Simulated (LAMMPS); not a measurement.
# Quenching a melt: 50SiO₂–43CaO–7P₂O₅ (mol %) glass

85 atoms are held at 4000 K as a melt and then, over the shaded 123.3 ps, cooled to 300 K at 30 K/ps at fixed volume, with the pair potential of Pedone and co-workers (2006) in LAMMPS; after 10 ps more at zero pressure the cell has 2.66 g/cm³. Dots are single snapshots, and so few atoms make the temperature jump about.

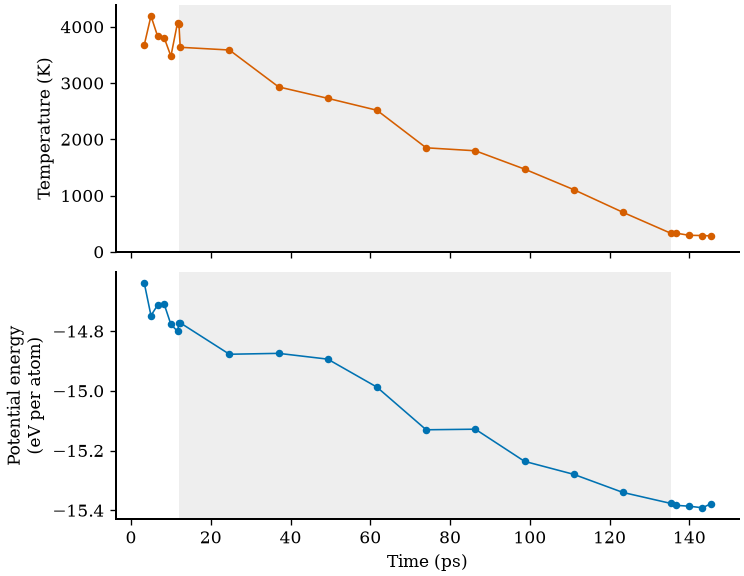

From the melt to the end the potential energy falls by 0.63 eV per atom. Atoms that swing about fixed places lose 3/2 k_B of it for each kelvin, 0.47 eV from the mean 3906 K of the melt to 289 K; the other 0.16 eV goes with the change of structure, and with the wider swings of a melt. 30 K/ps is 3 × 10¹³ K/s, many orders of magnitude faster than glass is made in practice.

Values given without a source come from calculations.

Measured cost: 49 s on 1 thread of Intel Xeon Platinum 8175M at 2.50GHz (Skylake/Cascade Lake), shared host (LAMMPS, preparing the cell, Ca13Si15P4O53, 85 atoms).
